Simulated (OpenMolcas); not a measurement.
# Run report: TiCl4, excited-state calculation (part 1 of 3)

- system: TiCl4, SMILES [Cl][Ti]([Cl])([Cl])[Cl]
- method: CASPT2/ANO-L-VDZP (OpenMolcas 26.06)

Some settings of this run were made unusual or wrong on purpose. The geometry comes from this level: PBE0-D4/def2-TZVP.

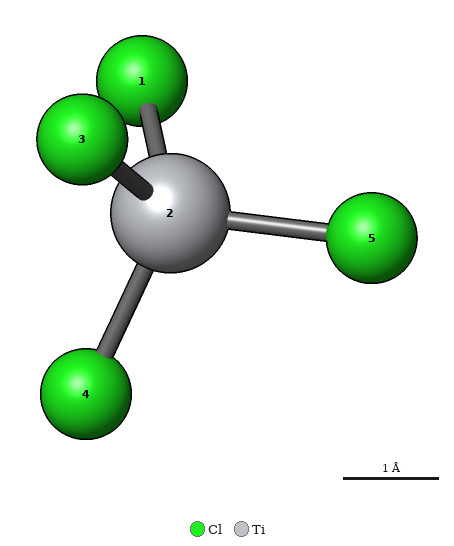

**Figure 1.** The structure (ball-and-stick view, seen at a tilt; atoms are numbered from 1 in the order of the input). Sticks mark near contacts.

**Input**
```
* Cl4Ti CASPT2
>>> EXPORT MOLCAS_PRINT=2
&GATEWAY
Coord
5
bohr
Cl    -1.93579765    -0.13063677     3.59527954
Ti     0.00000000     0.00000000     0.00000000
Cl     3.30760653    -2.39347042     0.14651047
Cl    -2.50598471    -1.31891545    -2.94464684
Cl     1.13417583     3.84300374    -0.79714317
Basis
ANO-L-VDZP
Group
NoSym
RICD
&SEWARD
&RASSCF
FileOrb
$CurrDir/step2.RasOrb
Spin
1
Nactel
6 0 0
Inactive
42
Ras2
8
CIRoot
3 3 1
OrbListing
Nothing
OrbAppear
Compact
&CASPT2
Multistate
all
Shift
5
```

Run on 1 thread of Intel Xeon @ 2.50GHz (Skylake/Cascade Lake), 96 GiB of memory available, shared host.

Run as:
```bash
export MOLCAS_MEM=1860
pymolcas step8.inp > step8.log
```

**The program's output**
```
--- Start Module: gateway ---

                                              &GATEWAY

                       available to each process: 1.9 GB of memory, 1 thread

++    Symmetry information:
      ---------------------

                    Character Table for C1

                             E
                    a        1  x, y, xy, Rz, z, xz, Ry, yz, Rx, I
--

++    Basis set information:
      ----------------------

      Basis set label: CL.ANO-L...4S3P1D.

      Electronic valence basis set:
      ------------------
      Associated Effective Charge  17.000000 au
      Associated Actual Charge     17.000000 au
      Nuclear Model: Point charge

      Shell  nPrim  nBasis  Cartesian Spherical Contaminant
         s      17       4        X
         p      12       3        X
         d       5       1                 X

      Basis set label: TI.ANO-L...5S4P2D1F.

      Electronic valence basis set:
      ------------------
      Associated Effective Charge  22.000000 au
      Associated Actual Charge     22.000000 au
      Nuclear Model: Point charge

      Shell  nPrim  nBasis  Cartesian Spherical Contaminant
         s      21       5        X
         p      15       4        X
         d      10       2                 X
         f       6       1                 X

      Basis set label: CL.ANO-L...4S3P1D.

      Electronic valence basis set:
      ------------------
      Associated Effective Charge  17.000000 au
      Associated Actual Charge     17.000000 au
      Nuclear Model: Point charge

      Shell  nPrim  nBasis  Cartesian Spherical Contaminant
         s      17       4        X
         p      12       3        X
         d       5       1                 X
--

++    Molecular structure info:
      -------------------------

                    ************************************************
                    **** Cartesian Coordinates / bohr, angstrom ****
                    ************************************************

     Center  Label                x              y              z                     x              y              z
        1      CL1             -1.935798      -0.130637       3.595280             -1.024380      -0.069130       1.902540
        2      TI2              0.000000       0.000000       0.000000              0.000000       0.000000       0.000000
        3      CL3              3.307607      -2.393470       0.146510              1.750310      -1.266570       0.077530
        4      CL4             -2.505985      -1.318915      -2.944647             -1.326110      -0.697940      -1.558240
        5      CL5              1.134176       3.843004      -0.797143              0.600180       2.033630      -0.421830

                    ***************************************
                    *    InterNuclear Distances / bohr    *
                    ***************************************

               1 CL1           2 TI2           3 CL3           4 CL4           5 CL5
    1 CL1      0.000000
    2 TI2      4.085390        0.000000
    3 CL3      6.671410        4.085392        0.000000
    4 CL4      6.671413        4.085394        6.671414        0.000000
    5 CL5      6.671427        4.085397        6.671424        6.671428        0.000000

                    *******************************************
                    *    InterNuclear Distances / angstrom    *
                    *******************************************

               1 CL1           2 TI2           3 CL3           4 CL4           5 CL5
    1 CL1      0.000000
    2 TI2      2.161895        0.000000
    3 CL3      3.530358        2.161896        0.000000
    4 CL4      3.530360        2.161897        3.530360        0.000000
    5 CL5      3.530367        2.161899        3.530365        3.530368        0.000000
--

            Nuclear Potential Energy            626.09732703 au

--- Stop Module: gateway /rc=_RC_ALL_IS_WELL_ ---
--- Module gateway spent 6 seconds ---

--- Start Module: seward ---

                                              &SEWARD

                       available to each process: 1.9 GB of memory, 1 thread

               SEWARD will generate:
                  Multipole Moment integrals up to order  2
                  Kinetic Energy integrals
                  Nuclear Attraction integrals (point charge)
                  One-Electron Hamiltonian integrals
                  Velocity integrals
                  Orbital angular momentum around (  0.0000  -0.0000   0.0000 )
                  Velocity quadrupole around (  0.0000  -0.0000   0.0000 )
                  RI decomposed two-electron repulsion integrals stored Cholesky style
                   - acCD auxiliary basis
                   - CD Threshold:   1.00E-04

                   Integrals are discarded if absolute value <: 1.00E-14
                   Integral cutoff threshold is set to       <: 1.00E-16

            Nuclear Potential Energy            626.09732703 au

      Basis set specifications :
      Symmetry species         a
      Basis functions          106

--- Stop Module: seward /rc=_RC_ALL_IS_WELL_ ---
--- Module seward spent 8 seconds ---

--- Start Module: rasscf ---

                                              &RASSCF

                       available to each process: 1.9 GB of memory, 1 thread

      Header of the ONEINT file:
      --------------------------

      OrdInt status: non-squared

      Cartesian coordinates in angstrom:
      -----------------------------------------------------
      No.  Label        X            Y            Z
      -----------------------------------------------------
       1   CL1       -1.02438000  -0.06913000   1.90254000
       2   TI2        0.00000000   0.00000000   0.00000000
       3   CL3        1.75031000  -1.26657000   0.07753000
       4   CL4       -1.32611000  -0.69794000  -1.55824000
       5   CL5        0.60018000   2.03363000  -0.42183000
      -----------------------------------------------------
      Nuclear repulsion energy =  626.09732703

++    Wave function specifications:
      -----------------------------

      Number of closed shell electrons          84
      Number of electrons in active shells       6
      Max number of holes in RAS1 space          0
      Max nr of electrons in RAS3 space          0
      Number of inactive orbitals               42
      Number of active orbitals                  8
      Number of secondary orbitals              56
      Spin quantum number                      0.0
      State symmetry                             1
--

++    Orbital specifications:
      -----------------------

      Symmetry species                           1
                                                 a
      Frozen orbitals                            0
      Inactive orbitals                         42
      Active orbitals                            8
      RAS1 orbitals                              0
      RAS2 orbitals                              8
      RAS3 orbitals                              0
      Secondary orbitals                        56
      Deleted orbitals                           0
      Number of basis functions                106
--

++    CI expansion specifications:
      ----------------------------

      Number of CSFs                          1176
      Number of spin combinations             1596
      Number of determinants                  3136
      Number of root(s) required                 3
      Root chosen for geometry opt.              3
      CI roots used                              1     2     3
      weights                                0.333 0.333 0.333
      highest root included in the CI            3
      max. size of the explicit Hamiltonian    200
--

++    Optimization specifications:
      ----------------------------

      RASSCF algorithm: LK RI/DF
      Maximum number of macro iterations       200
      Maximum number of SX iterations          100
      Threshold for RASSCF energy            1.000E-08
      Threshold for max MO rotation          1.000E-01
      Threshold for max BLB element          1.000E-04
      Level shift parameter                  5.000E-01
      Make Quasi-Newton update
--

      The MO-coefficients are taken from the file:
      step2.RasOrb
      Title: RASSCF average (pseudo-natural) orbitals

      Total molecular charge    0.00

      ************************************************************************************************************************
      *                                            Wave function control section                                             *
      ************************************************************************************************************************

                                         RASSCF iterations: Energy and convergence statistics
                                         ----------------------------------------------------

          iter iter root      energy       change     param      element    value   shift minimum  type update hh:mm:ss
 Nr of preliminary CI iterations:   4
      Total energies have been shifted. Add                -2000.00 au
        1   1    6    0  -686.67754503    0.00E+00   5.70E-04   45  92 1 -5.56E-05   0.39   0.00    SX    NO    0:00:01
        2   1    5    0  -686.67754514   -1.05E-07* -2.17E-04   45  55 1  2.06E-05   0.39   0.00    SX    NO    0:00:00
        3   1    5    0  -686.67754516   -1.94E-08*  1.15E-04   38  50 1 -1.24E-05   0.39   0.00    SX    NO    0:00:00
        4   6    5    0  -686.67754737   -2.21E-06*  2.23E-04   45  92 1  4.55E-05   0.39   0.00    SX    NO    0:00:01
        5   3    5    0  -686.67754741   -3.99E-08* -3.43E-04   30  96 1  2.79E-05   0.39   1.69    QN   YES    0:00:00
        6   3    5    0  -686.67754742   -1.34E-08* -8.65E-05   45  92 1 -2.54E-05   0.39   0.67    QN   YES    0:00:00
        7   1    4    0  -686.67754743   -6.64E-09   6.85E-05   37  51 1  1.38E-05   0.39   0.96    QN   YES    0:00:00
      Convergence after  7 iterations
        8   1    4    0  -686.67754743   -1.91E-09   6.85E-05   37  51 1  7.61E-06   0.39   0.96    QN   YES    0:00:00

      ************************************************************************************************************************
                                                      Wave function printout:
                       occupation of active orbitals, and spin coupling of open shells (u,d: Spin up or down)
      ************************************************************************************************************************

      Note: transformation to natural orbitals
      has been made, which may change the order of the CSFs.

      printout of CI-coefficients larger than  0.05 for root  1
      energy=   -2686.767973
      conf/sym  11111111     Coeff  Weight
             1  22200000  -0.89612 0.80303
             4  u22d0000   0.23903 0.05714
            14  22u0000d   0.11666 0.01361
            17  2u2000d0  -0.27898 0.07783
            20  u2200d00  -0.06404 0.00410
            22  u220000d   0.11496 0.01322
           100  22000002   0.07405 0.00548
           126  20200020   0.08344 0.00696

      printout of CI-coefficients larger than  0.05 for root  2
      energy=   -2686.638305
      conf/sym  11111111     Coeff  Weight
            19  u220d000   0.98290 0.96609
           134  ud20u0d0  -0.08764 0.00768
           147  0220u00d   0.06363 0.00405
           304  uu20d0d0   0.09491 0.00901

      printout of CI-coefficients larger than  0.05 for root  3
      energy=   -2686.626365
      conf/sym  11111111     Coeff  Weight
             1  22200000   0.18260 0.03334
             4  u22d0000   0.94315 0.88953
            17  2u2000d0   0.20087 0.04035
            41  ud2u00d0  -0.08343 0.00696
            46  022u000d   0.05757 0.00331
            57  uu2d00d0   0.09098 0.00828

      Natural orbitals and occupation numbers for root  1
      sym 1:   1.956472   1.941150   1.976840   0.018923   0.000182   0.001748   0.058562   0.046123

      Natural orbitals and occupation numbers for root  2
      sym 1:   0.999310   1.994734   1.988348   0.000055   1.000000   0.001373   0.004824   0.011357

      Natural orbitals and occupation numbers for root  3
      sym 1:   1.260596   1.944499   1.986193   0.738418   0.000098   0.001661   0.055109   0.013427

      ************************************************************************************************************************
      *                                                    Final results                                                     *
      ************************************************************************************************************************

++    Final optimization conditions:
      ------------------------------

      Average CI energy                           -2686.67754743
      RASSCF energy for state  3                  -2686.62636511
      Super-CI energy                                -0.00000000
      RASSCF energy change                            0.00000000
      Max change in MO coefficients               1.045E-04
      Max non-diagonal density matrix element     6.848E-05
      Maximum BLB matrix element                  7.608E-06
      (orbital pair  37,  51 in symmetry   1)
      Norm of electronic gradient            9.840E-02
--

      Final state energy(ies):
      ------------------------

::    RASSCF root number  1 Total energy:  -2686.76797250
::    RASSCF root number  2 Total energy:  -2686.63830468
::    RASSCF root number  3 Total energy:  -2686.62636511
      Von Neumann Entropy (Root   1) =  0.43778

      Mulliken population analysis for root number:  1
      -----------------------------------------------

++    Molecular charges:
      ------------------

      Mulliken charges per centre
      ---------------------------

                CL1     TI2     CL3     CL4     CL5
      Total   17.3639 20.9244 17.1017 17.2462 17.3639

      N-E     -0.3639  1.0756 -0.1017 -0.2462 -0.3639

      Total electronic charge=   90.000000

      Total            charge=   -0.000000
--

      Expectation values of various properties for root number:  1
      -----------------------------------------------------------

++    Molecular properties:
      ---------------------
```

Timing: the OpenMolcas run behind this (5 atoms in its input) needed 44 s on one thread of Intel Xeon Platinum 8259CL (Skylake/Cascade Lake). The machine was shared with other jobs.
